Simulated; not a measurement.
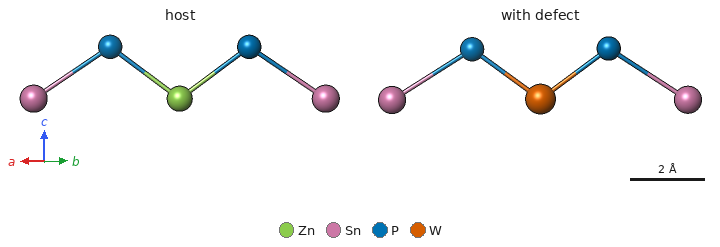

Left: perfect ZnSnP2. Right: the same region with one point defect, after relaxing the atoms in a supercell of 64 sites. The picture is a ball-and-stick view of the atoms within 4.6 Å of one point, in a slice 3.4 Å thick across the line of sight, seen along [110].

All numbers below come from DFT, PBEsol, PAW, plane waves. (plane-wave cutoff 420 eV; k-point mesh 1 × 1 × 1; mesh shifted by (0.25, 0.25, 0.25); no spin polarisation) Fermi-Dirac smearing of 0.01 eV. A uniform background neutralises the charged cell. The axes drawn are those of the host's conventional cell.

Q: Which defect is it?

A: A zinc atom is replaced by tungsten.

The charge state of the cell is +2.

Q: How does the lattice respond?

A: In the host the Zn atom has 4 P at 2.36 Å; the W atom ends with 4 P at 2.31 to 2.32 Å. Of the host's atoms, a phosphorus atom moves furthest from its site, by 0.08 Å.

Limits of the set-up: the cell is charged, on a uniform background, and energies carry no finite-size correction.

The PBEsol relaxation behind this (64 atoms in its input) took 9.7 s on one NVIDIA GB300 GPU, with 8 threads of Arm Neoverse V2. Command: `dft run in.yaml --threads 8 --pin off --max-ram 118750MiB --runs-dir r --events-out ev --progress --plain --backend cuda --devices 0,`. The machine was shared, and the program was a development build.
